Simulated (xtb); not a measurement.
## Frequency calculation, with input and output: CH$_{4}$GaNO (part 1 of 2)

System: CH$_{4}$GaNO.
Method: GFN2-xTB (xtb 6.7.1).

The geometry was optimised with GFN2-xTB.

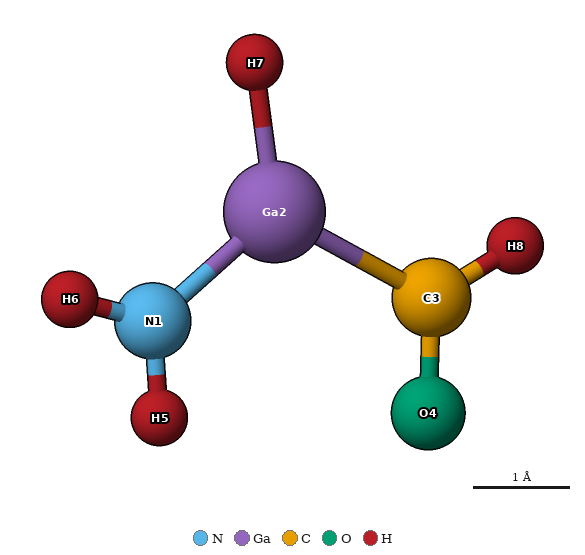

Figure 1. The structure as given in the input (ball-and-stick view, seen at a tilt; atoms are numbered from 1 in the order of the input). Sticks mark near contacts. Bond lengths as drawn: C–Ga 2.08 Å, C–H 1.11 Å, C–O 1.20 Å, Ga–H 1.58 Å, Ga–N 1.81 Å and H–N 1.01 Å.

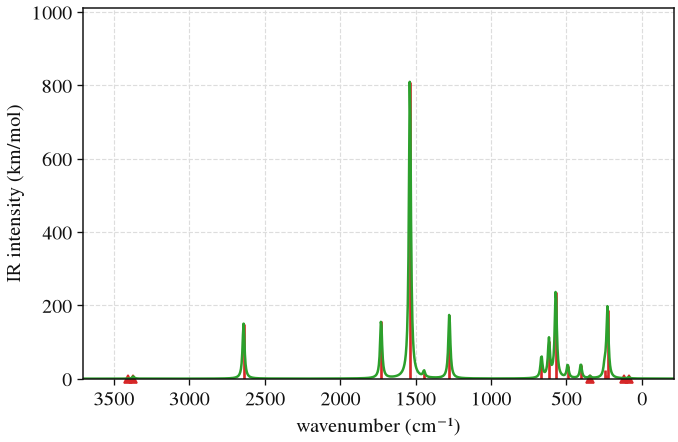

Figure 2. Harmonic infrared spectrum, unscaled: sticks (degenerate modes added up, dark ones marked on the axis) with a Lorentzian envelope of 16 cm⁻¹ full width, scaled to the tallest stick. 18 modes from 85 to 3405 cm⁻¹, none imaginary. The strongest line is at 1537 cm⁻¹ (809 km/mol).

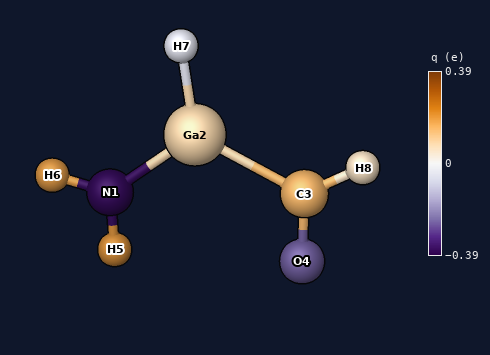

Figure 3. Mulliken charges, as the colour of each atom (ball-and-stick view, seen at a tilt; atoms are numbered from 1 in the order of the input). By element: N −0.37, Ga +0.08, C +0.15, O −0.25 and H −0.05 to +0.20 e.

The input that produced these results follows, with the program's output.

**The input (coord)**
```
$coord
     -1.349302247505      2.518154547370     -1.033169964117  n
      1.298808765455      0.633077149011      0.019577562651  ga
      0.441213255578     -3.068877431870      1.053030985686  c
     -1.750150953061     -3.647398187663      0.865041030809  o
     -3.140762613651      1.842010539979     -1.122478420766  h
     -1.345598384301      4.342193791904     -1.612257637747  h
      4.019485261602      1.877442904816      0.086908504472  h
      1.826306915883     -4.496622210808      1.743347939012  h
$end
```

**File xtb.inp**
```
$symmetry
   desy=0.3
$end
```

Run as:
```bash
xtb coord --hess -c 0 -I xtb.inp | tee out.txt
```

**Log**
```
* xtb version 6.7.1
   ID    Z sym.   atoms
    1    7 n      1
    2   31 ga     2
    3    6 c      3
    4    8 o      4
    5    1 h      5-8

           -------------------------------------------------
          |                Calculation Setup                |
           -------------------------------------------------

          program call               : xtb coord --hess -c 0 -I xtb.inp
          coordinate file            : coord
          omp threads                :                     1

           -------------------------------------------------
          |                 G F N 2 - x T B                 |
           -------------------------------------------------

      * Hamiltonian:
        H0-scaling (s, p, d)           1.850000    2.230000    2.230000
        zeta-weighting                 0.500000
      * Dispersion:
        s8                             2.700000
        a1                             0.520000
        a2                             5.000000
        s9                             5.000000
      * Repulsion:
        kExp                           1.500000    1.000000
        rExp                           1.000000
      * Coulomb:
        alpha                          2.000000
        third order                    shell-resolved
        anisotropic                    true
        a3                             3.000000
        a5                             4.000000
        cn-shift                       1.200000
        cn-exp                         4.000000
        max-rad                        5.000000

          ...................................................
          :                      SETUP                      :
          :.................................................:
          :  # basis functions                  26          :
          :  # atomic orbitals                  25          :
          :  # shells                           13          :
          :  # electrons                        22          :
          :  max. iterations                   250          :
          :  Hamiltonian                  GFN2-xTB          :
          :  restarted?                      false          :
          :  GBSA solvation                  false          :
          :  PC potential                    false          :
          :  electronic temp.          300.0000000     K    :
          :  accuracy                    1.0000000          :
          :  -> integral cutoff          0.2500000E+02      :
          :  -> integral neglect         0.1000000E-07      :
          :  -> SCF convergence          0.1000000E-05 Eh   :
          :  -> wf. convergence          0.1000000E-03 e    :
          :  Broyden damping             0.4000000          :
          :  net charge                          0          :
          :  unpaired electrons                  0          :
          ...................................................

 iter      E             dE          RMSdq      gap      omega  full diag
   1    -12.3314496 -0.123314E+02  0.137E+01    2.96       0.0  T
   2    -12.3873926 -0.559430E-01  0.976E+00    2.16       1.0  T
   3    -12.3726472  0.147454E-01  0.451E+00    2.65       1.0  T
   4    -12.3970539 -0.244066E-01  0.172E+00    2.11       1.0  T
   5    -12.4045283 -0.747443E-02  0.245E-01    2.27       1.0  T
   6    -12.4045760 -0.477152E-04  0.163E-01    2.30       1.0  T
   7    -12.4045767 -0.652612E-06  0.907E-02    2.30       1.0  T
   8    -12.4045846 -0.797953E-05  0.831E-03    2.29       4.3  T
   9    -12.4045846  0.177716E-07  0.515E-03    2.29       6.9  T
  10    -12.4045847 -0.287130E-07  0.334E-04    2.29     105.9  T
  11    -12.4045847 -0.104219E-09  0.289E-04    2.29     122.3  T

   *** convergence criteria satisfied after 11 iterations ***

         #    Occupation            Energy/Eh            Energy/eV
      -------------------------------------------------------------
         1        2.0000           -0.7344354             -19.9850
       ...           ...                  ...                  ...
         5        2.0000           -0.5526215             -15.0376
         6        2.0000           -0.5509454             -14.9920
         7        2.0000           -0.5136205             -13.9763
         8        2.0000           -0.5063337             -13.7780
         9        2.0000           -0.4423262             -12.0363
        10        2.0000           -0.3938874             -10.7182
        11        2.0000           -0.3840560             -10.4507 (HOMO)
        12                         -0.2998140              -8.1584 (LUMO)
        13                         -0.2331758              -6.3450
        14                         -0.1539014              -4.1879
        15                         -0.0741425              -2.0175
        16                          0.0016011               0.0436
       ...                                ...                  ...
        25                          1.1588685              31.5344
      -------------------------------------------------------------
                  HL-Gap            0.0842419 Eh            2.2923 eV
             Fermi-level           -0.3419350 Eh           -9.3045 eV

 SCC (total)                   0 d,  0 h,  0 min,  0.009 sec
 SCC setup                      ...        0 min,  0.000 sec (  1.468%)
 Dispersion                     ...        0 min,  0.000 sec (  0.588%)
 classical contributions        ...        0 min,  0.000 sec (  0.244%)
 integral evaluation            ...        0 min,  0.001 sec ( 13.584%)
 iterations                     ...        0 min,  0.005 sec ( 52.830%)
 molecular gradient             ...        0 min,  0.003 sec ( 29.362%)
 printout                       ...        0 min,  0.000 sec (  1.755%)

         :::::::::::::::::::::::::::::::::::::::::::::::::::::
         ::                     SUMMARY                     ::
         :::::::::::::::::::::::::::::::::::::::::::::::::::::
         :: total energy             -12.301094622438 Eh    ::
         :: gradient norm              0.000043029474 Eh/a0 ::
         :: HOMO-LUMO gap              2.292339601375 eV    ::
         ::.................................................::
         :: SCC energy               -12.404582461224 Eh    ::
         :: -> isotropic ES            0.037251028537 Eh    ::
         :: -> anisotropic ES          0.002343810200 Eh    ::
         :: -> anisotropic XC          0.002884146405 Eh    ::
         :: -> dispersion             -0.003535758672 Eh    ::
         :: repulsion energy           0.103487838785 Eh    ::
         :: add. restraining           0.000000000000 Eh    ::
         :: total charge               0.000000000000 e     ::
         :::::::::::::::::::::::::::::::::::::::::::::::::::::

           -------------------------------------------------
          |                Numerical Hessian                |
           -------------------------------------------------
step length          :   0.00500
SCC accuracy         :   0.30000
Hessian scale factor :   1.00000
frozen atoms in %    :   0.00000    0
RMS gradient         :   0.00004
estimated CPU  time      0.01 min

writing file <hessian>.

 projected vibrational frequencies (cm⁻¹)
eigval :       -0.00    -0.00    -0.00     0.00     0.00     0.00
eigval :       85.36   115.47   227.11   237.28   246.87   343.06
eigval :      403.91   491.18   570.03   615.35   664.98  1275.86
eigval :     1443.46  1537.28  1728.27  2640.25  3371.49  3404.96
           -------------------------------------------------
          |                Property Printout                |
           -------------------------------------------------

    * Orbital Energies and Occupations
```

Run time: the xtb run behind this (8 atoms in its input) took 0.38 s (wall time) on one thread of Intel Xeon at 2.5 GHz (Skylake/Cascade Lake). The host was shared with other jobs.
